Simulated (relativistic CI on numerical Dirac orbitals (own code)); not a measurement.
# Run report: Ag²⁺, relativistic CI calculation

- system: Ag²⁺.
- method: Dirac-Coulomb-Breit CI, KLI orbitals optimised for each configuration, model QED (radiative potential, 1s self-energy scaled to tabulated hydrogen-like ionisation energies), valence Slater integrals scaled by 0.7, multiplet model of core-to-valence dipole absorption in a parametric crystal field (relativistic CI on numerical Dirac orbitals, in-house)

## The input
```
atom Ag  Z=47  charge=2  electrons=45
nucleus A=107  rms_radius_fm=4.5454
hamiltonian dirac-coulomb  breit=on  qed=on  c_scale=1
orbitals kli  potential=per-configuration
slater_scale 0.7
correlation none
mixing on
configurations
  [Kr] 4d9
  [He] 2s2 2p5 3s2 3p6 3d10 4s2 4p6 4d10
end
absorption L2,3 T=10 lorentz=1.6 gauss=0.5
crystal_field Oh 10Dq=4700
```

The program writes its results to a structured record and prints no log; tables and figures of this report are taken from that record.

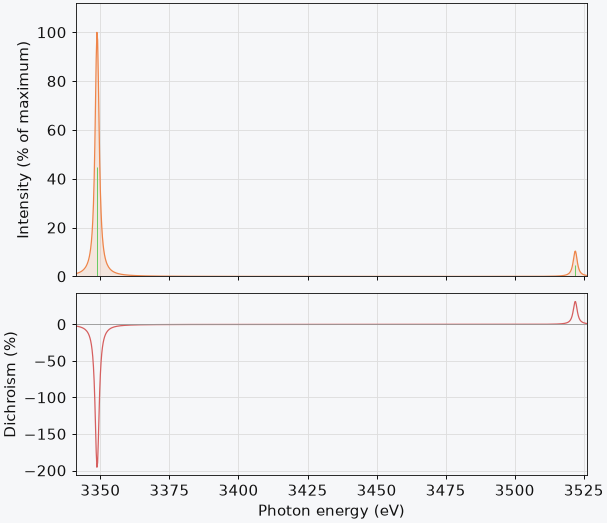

**Figure 1.** L₂,₃ X-ray absorption of Ag²⁺, [Kr] 4d⁹, in a field of Oh symmetry with 10Dq = 4,700 cm⁻¹. Sticks are the strongest transitions, on a scale of their own. Multiplet model: relativistic Dirac–Coulomb–Breit theory, one configuration a step, Slater integrals scaled by 0.7, 10 K, Voigt broadening (Lorentzian 1.6 eV, Gaussian 0.5 eV full widths), computed with a radial Dirac CI code. Dichroism is for the ground state at zero temperature, magnetised by an exchange field of 10 meV on Sz. The main maxima lie at 3348.8 eV (100) and 3521.9 eV (10), heights in % of the largest; the centroid is at 3365.2 eV. The lower edge holds 0.91 of the intensity (branching ratio, edges parted at 3435 eV), and the core spin-orbit splitting of the orbitals is 178 eV. The ground state has S = 0.50. The circular dichroism (Δm = −1 less Δm = +1) is largest at 3348.8 eV, −195 % of the isotropic maximum; its integrals over the lower and upper edge are −0.590 and 0.095 of the sum over the three polarisations. The magnetised ground state has ⟨Lz⟩ = −0.96 and ⟨Sz⟩ = −0.47.

## Summary

| quantity | value |
| --- | --- |
| outcome | converged |
| hardware | 1 CPU thread, shared host |

## Notes

Caveats: free-ion energies, so absolute edge positions are off by a few eV from solids.
